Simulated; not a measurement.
CH₅GaO₃ (SMILES O[CH2][Ga]([OH])[OH])

Input file:

```
crystal:
  periodic: [false, false, false]
  atoms:
    - {symbol: O, position_ang: [-1.966734, 0.001976, -0.789711]}
    - {symbol: C, position_ang: [-1.243752, -0.283319, 0.391961]}
    - {symbol: Ga, position_ang: [0.690866, -0.025718, 0.089991]}
    - {symbol: O, position_ang: [0.952551, 1.067752, -1.301667]}
    - {symbol: O, position_ang: [2.196663, -0.582069, 0.868899]}
    - {symbol: H, position_ang: [-1.542043, 0.728202, -1.254939]}
    - {symbol: H, position_ang: [-1.573575, 0.344584, 1.231507]}
    - {symbol: H, position_ang: [-1.461037, -1.316922, 0.670842]}
    - {symbol: H, position_ang: [1.870188, 1.246865, -1.514663]}
    - {symbol: H, position_ang: [2.076883, -1.181361, 1.607780]}
basis:
  gaussian: {orbitals: def2-TZVPP}
hamiltonian: {xc: pbe0, dispersion: d4}
output: {orbitals: {seedname: orbitals}}
```

Run with:

```sh
dft run in.yaml --threads 4 --pin off --events-out ev --progress --plain --max-ram 10444MiB
```

Geometry: PBE0-D4/def2-TZVP.

Computed with RKS PBE0-D4/def2-TZVPP.

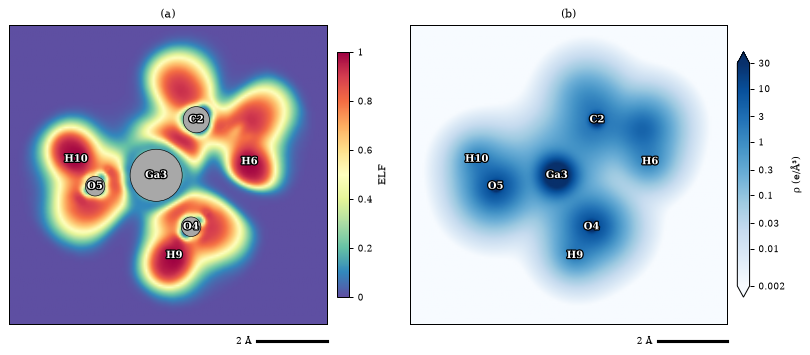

Figure 1. (a) electron localisation function; (b) electron density on the plane of atoms Ga3, O5 and H10. Grey discs cover the atomic cores in the ELF map.

**Read the bonding off the picture.**

The plane passes through C, Ga, O and H nuclei. Ga–O (1.78 Å): ρ is about 0.93 e/Å³ halfway; the ELF peaks at about 0.85 in the valence shell of O, 0.6 Å from its nucleus, and is about 0.25 at the midpoint. C–Ga (1.97 Å): ρ at the midpoint is about 0.8 e/Å³; the ELF peaks at about 0.95 in the valence shell of C, 0.7 Å from its nucleus, and is about 0.60 at the midpoint. O–H (0.96 Å): ρ is about 3.8 e/Å³ halfway; the ELF climbs to about 1 towards the hydrogen, as it does in any bond to H (an ordinary covalent bond to hydrogen). The ELF also peaks beside O4, O5 and O1, away from the bonds: lone-pair regions.

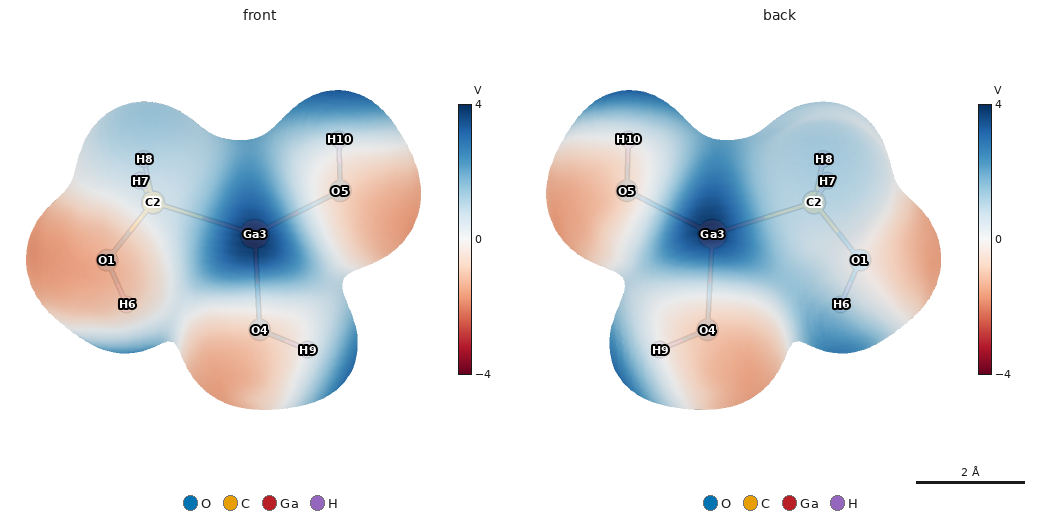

Figure 2. The molecular electrostatic potential painted on the density surface at 0.004 e/bohr³, seen from the front and from behind; the colour scale runs from red (negative) to blue (positive).

**Where is the surface potential most negative and most positive?**

The most negative region (about −1.7 V) lies over O1, the most positive (about +3.8 V) over Ga3. O1 is a likely acceptor of a hydrogen bond.

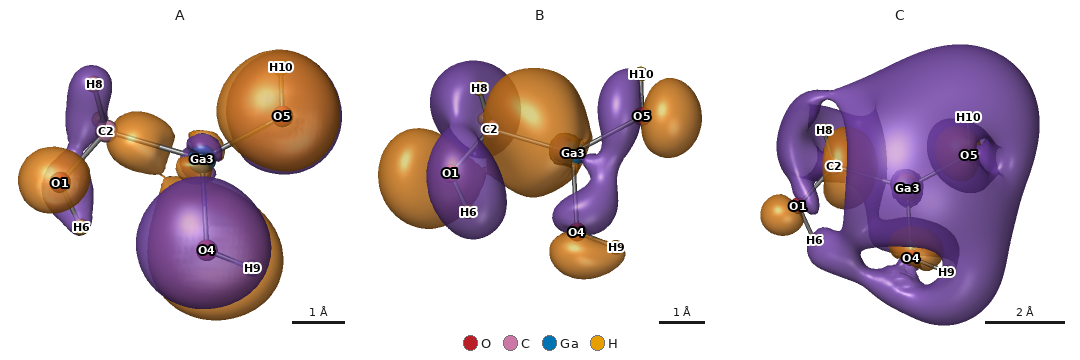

Figure 3. Three frontier orbitals at ±0.05 Å⁻³ᐟ² (orange and purple are the two phases), in no order.

**Which picture is the HOMO−1, the HOMO and the LUMO?**

A is the HOMO−1 (−8.73 eV). It lies mainly on O4 (about 50 %), O5 (about 30 %) and Ga3 (about 10 %); largely a combination of lone pairs on O4 and O5. B is the HOMO (−7.49 eV). By Hirshfeld shares it lies mainly on O1 (about 45 %), C2 (about 20 %), Ga3 (about 15 %), O5 (about 5 %) and H7 (about 5 %). C is the LUMO (−0.43 eV). By Hirshfeld shares it lies mainly on Ga3 (about 45 %), O5 (about 15 %), C2 (about 10 %), H10 (about 10 %) and O4 (about 5 %).

**What is the HOMO–LUMO gap?**

7.06 eV between the orbital energies.

Run time: the PBE0-D4/def2-TZVPP single point behind this (10 atoms in its input) took 3.5 s on 4 threads of Arm Neoverse V2. The host was shared, and the program was a development build.
